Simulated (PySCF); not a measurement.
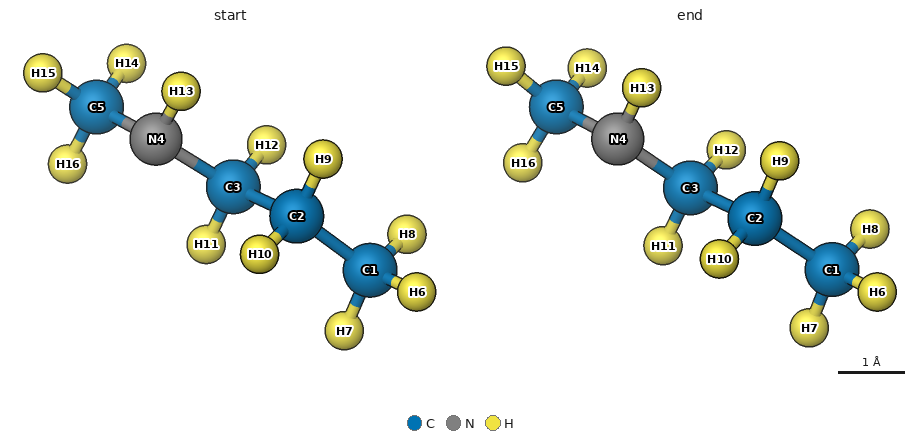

The structure of C4H11N before (left) and after (right) a relaxation, at one scale.

A ball-and-stick model, seen from a free direction.

The start comes from GFN2-xTB. Its atoms were then displaced at random by about 0.01 Å.

Method: PySCF, PBE0-D3(BJ)/def2-TZVP geometry optimisation, gas phase. 

Q: Describe what moved and what it gained.

A: The largest move after the best rigid fit is that of H15, 0.12 Å. By element the largest moves are H 0.12 Å, C 0.05 Å, N 0.03 Å. Some distances before and after: C3–N4 1.491 → 1.446 Å, N4–C5 1.412 → 1.445 Å, C1–C2 1.491 → 1.518 Å, C5–H16 1.116 → 1.094 Å. Bond angles that change, for instance: C3–N4–H13 106.0° → 109.4°, C5–N4–H13 113.1° → 109.8°, N4–C3–H12 109.9° → 112.5°. The energy falls by 2.61 kcal/mol in 4 geometry steps.

Run time: the PBE0-D3(BJ)/def2-TZVP geometry optimisation behind this (16 atoms in its input) took 1.7 min (wall time) on one thread of Arm Neoverse V1, with a peak memory of 1 GiB. The host was shared with other jobs, which can slow a run.
